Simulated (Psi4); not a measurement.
**BPH6 (SMILES [BH3-][PH3+]): BLYP/def2-SVPD**

What is the energy change on altering one bond length of BPH6 at BLYP/def2-SVPD? 

The calculation is run with Psi4 1.11.

1 further run of the same task is left out (it didn't finish).

### 1 The system as given

BPH6: 8 atoms, total charge 0, spin state singlet. SMILES: `[BH3-][PH3+]`. The shape is that of a PBE0-D4/def2-TZVP optimisation.

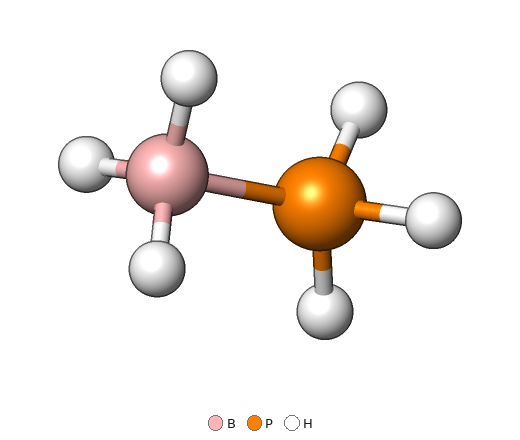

Viewed from a chosen angle; boron pink, phosphorus orange, hydrogen white.

### 2 The energy at BLYP/def2-SVPD

bh6p.json reads:

```json
{
  "schema_name": "qcschema_input",
  "schema_version": 1,
  "molecule": {
    "schema_name": "qcschema_molecule",
    "schema_version": 2,
    "symbols": ["B", "P", "H", "H", "H", "H", "H", "H"],
    "geometry": [-1.0508767, 0.42934578, -1.72720968, 0.81995217, -0.34317426, 1.26177013, -3.20006222, 0.64836503, -0.98284656, -0.69504127, -1.37987802, -3.07647413, -0.1048798, 2.37009451, -2.47535225, 0.7914173, 1.42806603, 3.24806126, 3.4451597, -0.71866285, 1.03386916, 0.16856357, -2.54205958, 2.61273534],
    "molecular_charge": 0,
    "molecular_multiplicity": 1,
    "fix_symmetry": "c1"
  },
  "driver": "energy",
  "model": {
    "method": "blyp",
    "basis": "def2-SVPD"
  },
  "keywords": {
    "puream": true,
    "e_convergence": 1e-09,
    "d_convergence": 1e-08,
    "scf_type": "pk",
    "dft_radial_points": 99,
    "dft_spherical_points": 590,
    "scf_properties": ["WIBERG_LOWDIN_INDICES", "DIPOLE", "QUADRUPOLE"]
  }
}
```

Launch:

```bash
$ psi4 --qcschema bh6p.json -n 1 --memory 1600MB
```

stdout:

```text
[...]
  Running in c1 symmetry.
[...]
  Nuclear repulsion =   59.544517167020494
[...]
  Multiplicity = 1
[...]
  Nalpha       = 13
  Nbeta        = 13
[...]
    Number of basis functions: 92
[...]
   @RKS iter   1:  -369.33408881012309   -5.81251e-02   6.56540e-03 DIIS/ADIIS
[...]
   @RKS iter  10:  -369.61582040909065   -9.37916e-12   2.58458e-09 DIIS
[...]
    Orbital Energies [Eh]
    ---------------------
    Doubly Occupied:
       1A    -76.427813     2A     -6.483141     3A     -6.370631
       4A     -4.600502     5A     -4.600501     6A     -4.596506
       7A     -0.637973     8A     -0.445107     9A     -0.394345
      10A     -0.394326    11A     -0.281466    12A     -0.264003
      13A     -0.263996
[...]
  @RKS Final Energy:  -369.61582040909065
   => Energetics <=
    Nuclear Repulsion Energy =             59.5445171670204942
    One-Electron Energy =                -625.7742647573081740
    Two-Electron Energy =                 226.0612902352301035
    DFT Exchange-Correlation Energy =     -29.4473630540330049
    Empirical Dispersion Energy =           0.0000000000000000
    VV10 Nonlocal Energy =                  0.0000000000000000
    Total Energy =                       -369.6158204090906452
[...]
 Multipole Moments:
 ------------------------------------------------------------------------------------
     Multipole            Electronic (a.u.)      Nuclear  (a.u.)        Total (a.u.)
 ------------------------------------------------------------------------------------
 L = 1.  Multiply by 2.5417464519 to convert [e a0] to [Debye]
 Dipole X            :          1.0531150           -0.2562415            0.7968735
 Dipole Y            :         -0.4352229            0.1061634           -0.3290596
 Dipole Z            :          1.6815813           -0.4084037            1.2731776
 Magnitude           :                                                    1.5376179
 L = 2.  Multiply by 1.3450342976 to convert [e a0^2] to [Debye ang]
 Quadrupole XX       :        -55.1221481           36.7326749          -18.3894732
 Quadrupole XY       :          9.0092056           -8.7008271            0.3083785
[...]
```

The result, in JSON:

```text
{
 "driver": "energy",
 "model": {
  "method": "blyp",
  "basis": "def2-SVPD"
 },
 "success": true,
 "return_result": -369.61582040909065,
 "properties": {
  "calcinfo_nbasis": 92,
  "calcinfo_nmo": 92,
  "calcinfo_nalpha": 13,
  "calcinfo_nbeta": 13,
  "calcinfo_natom": 8,
  "nuclear_repulsion_energy": 59.544517167020494,
  "return_energy": -369.61582040909065,
  "scf_one_electron_energy": -625.7742647573082,
  "scf_two_electron_energy": 226.0612902352301,
  "scf_xc_energy": -29.447363054033005,
  "scf_dipole_moment": [0.796873492677949, -0.3290595842705626, 1.2731775958110774],
  "scf_total_energy": -369.61582040909065,
  "scf_iterations": 10
 }
}
```

Run time: 23 s. Hardware: 1 thread of Intel Xeon Platinum 8259CL at 2.50GHz (Skylake/Cascade Lake), shared host; peak memory 0.93 GiB.

### 3 The distorted shape: energy and forces at BLYP/def2-SVPD

bh6p.py reads:

```python
import psi4

psi4.set_memory(1600000000)
psi4.set_num_threads(1)
psi4.set_output_file('psi4.out', False)

mol = psi4.geometry("""
0 1
B
P 1 1.910234
H 1 1.209149 2 103.78266
H 1 1.209077 3 114.50423 2 112.45937
H 1 1.5719 4 114.50199 3 -135.1166
H 2 1.408393 1 118.03282 4 -179.98103
H 2 1.408511 6 99.69246 1 129.17104
H 2 1.408497 6 99.69328 7 101.6758
units angstrom
symmetry c1
no_reorient
no_com
""")

psi4.set_options({
    'basis': 'def2-SVPD',
    'puream': True,
    'e_convergence': 1e-09,
    'd_convergence': 1e-08,
    'scf_type': 'pk',
    'dft_radial_points': 99,
    'dft_spherical_points': 590,
})

E, wfn = psi4.gradient("blyp", return_wfn=True)
psi4.oeprop(wfn, "MULLIKEN_CHARGES", "DIPOLE", "WIBERG_LOWDIN_INDICES")
print('gradient / Eh bohr^-1')
print(E.np.round(6))
print(f'energy = {wfn.energy():.10f} Eh')
```

Launch:

```bash
$ python bh6p.py
```

psi4.out, cut to the lines that bear on the results:

```text
[...]
  Running in c1 symmetry.
[...]
  Nuclear repulsion =   58.646853853512340
[...]
  Multiplicity = 1
[...]
  Nalpha       = 13
  Nbeta        = 13
[...]
    Number of basis functions: 92
[...]
   @RKS iter   1:  -369.33004493034696   -1.08620e-01   6.27384e-03 DIIS/ADIIS
[...]
   @RKS iter  11:  -369.58932439150226   -4.54747e-12   6.82495e-09 DIIS
[...]
  @RKS Final Energy:  -369.58932439150226
   => Energetics <=
    Nuclear Repulsion Energy =             58.6468538535123400
    One-Electron Energy =                -623.8838191545260088
    Two-Electron Energy =                 225.0209765072650612
    DFT Exchange-Correlation Energy =     -29.3733355977535950
    Empirical Dispersion Energy =           0.0000000000000000
    VV10 Nonlocal Energy =                  0.0000000000000000
    Total Energy =                       -369.5893243915022595
[...]
  -Total Gradient:
     Atom            X                  Y                   Z
    ------   -----------------  -----------------  -----------------
       1       -0.045213846916     0.026070874382     0.017310547963
       2       -0.005333709647     0.003121463052     0.002170224394
       3       -0.003121976222    -0.003225552551     0.003598812925
       4        0.001248893635     0.004326784159     0.003596375333
       5        0.050813820817    -0.029323987053    -0.015823969123
       6       -0.005674120811    -0.003626358340    -0.003615978569
       7        0.000297205722     0.006688724993    -0.003590362205
       8        0.006983506920    -0.004031820872    -0.003645189146
[...]
 Multipole Moments:
 ------------------------------------------------------------------------------------
     Multipole            Electronic (a.u.)      Nuclear  (a.u.)        Total (a.u.)
[...]
  Mulliken Charges: (a.u.)
   Center  Symbol    Alpha    Beta     Spin     Total
       1     B     3.17940  3.17940  0.00000 -1.35881
       2     P     7.61796  7.61796  0.00000 -0.23593
       3     H     0.29634  0.29634  0.00000  0.40732
       4     H     0.29627  0.29627  0.00000  0.40746
       5     H     0.41378  0.41378  0.00000  0.17244
       6     H     0.39900  0.39900  0.00000  0.20199
       7     H     0.39896  0.39896  0.00000  0.20207
       8     H     0.39827  0.39827  0.00000  0.20345
   Total alpha = 13.00000, Total beta = 13.00000, Total charge = -0.00000
[...]
```

On the terminal:

```text
gradient / Eh bohr^-1
[[-0.045214  0.026071  0.017311]
 [-0.005334  0.003121  0.00217 ]
 [-0.003122 -0.003226  0.003599]
 [ 0.001249  0.004327  0.003596]
 [ 0.050814 -0.029324 -0.015824]
 [-0.005674 -0.003626 -0.003616]
 [ 0.000297  0.006689 -0.00359 ]
 [ 0.006984 -0.004032 -0.003645]]
energy = -369.5893243915 Eh
```

Wall time 34 s (1 thread of Intel Xeon Platinum 8259CL at 2.50GHz (Skylake/Cascade Lake), shared host); peak memory 0.93 GiB.

### 4 Outcome

At BLYP/def2-SVPD:

| quantity | value |
| --- | --- |
| first shape: total energy | -369.61582 Eh |
| first shape: dipole moment | 3.91 D |
| first shape: HOMO energy | -7.18 eV |
| first shape: LUMO energy | -0.63 eV |
| first shape: HOMO–LUMO gap | 6.55 eV |
| distorted shape: total energy | -369.58932 Eh |
| distorted shape: dipole moment | 4.16 D |
| distorted shape: HOMO energy | -6.47 eV |
| distorted shape: LUMO energy | -0.70 eV |
| distorted shape: HOMO–LUMO gap | 5.77 eV |
| distorted shape: largest force on an atom | 3.125 eV/Å |
| energy change with the B1–H5 bond stretched from 1.209 to 1.572 Å | 0.721 eV |

With the B1–H5 bond stretched from 1.209 to 1.572 Å the energy rises by 0.72 eV (16.6 kcal/mol). The first shape isn't relaxed at this level, so the change isn't measured from a minimum.
